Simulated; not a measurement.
# 1T-PtSSe monolayer: electron bands

1T-PtSSe monolayer, with a = 3.622 Å in the plane. The bands below were computed with PBE (a plane-wave cutoff of 420 eV and 18 × 18 × 1 k-points). Zero is the top of the valence band.

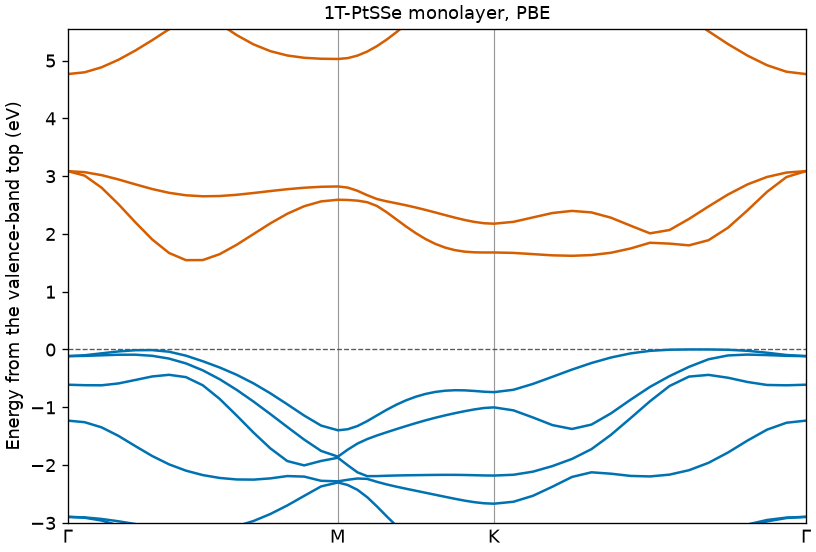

Along this path the valence-band top lies between Γ and K (about 38 % of the way from Γ) and the conduction-band bottom between Γ and M (about 44 % of the way from Γ). That makes an indirect gap of 1.55 eV. Vertical transitions start at 1.65 eV, between Γ and M (about 44 % of the way from Γ). Another maximum, between Γ and M (about 31 % of the way from Γ), lies only 11 meV lower. PBE as a rule gives too small a gap, so the measured one is probably larger. Spin–orbit coupling is left out.

| point | highest filled (eV) | lowest empty (eV) | difference (eV) |
| --- | --- | --- | --- |
| Γ | −0.12 | 3.09 | 3.20 |
| M | −1.40 | 2.59 | 3.99 |
| K | −0.74 | 1.68 | 2.42 |

Run time: 9.8 s on 2 threads of Intel Xeon 6975P-C (Granite Rapids), shared host (SCF, bands and DOS, PBE-D3(BJ), PtSeS, 3 atoms, k-mesh 18×18×1, cutoff 420 eV).
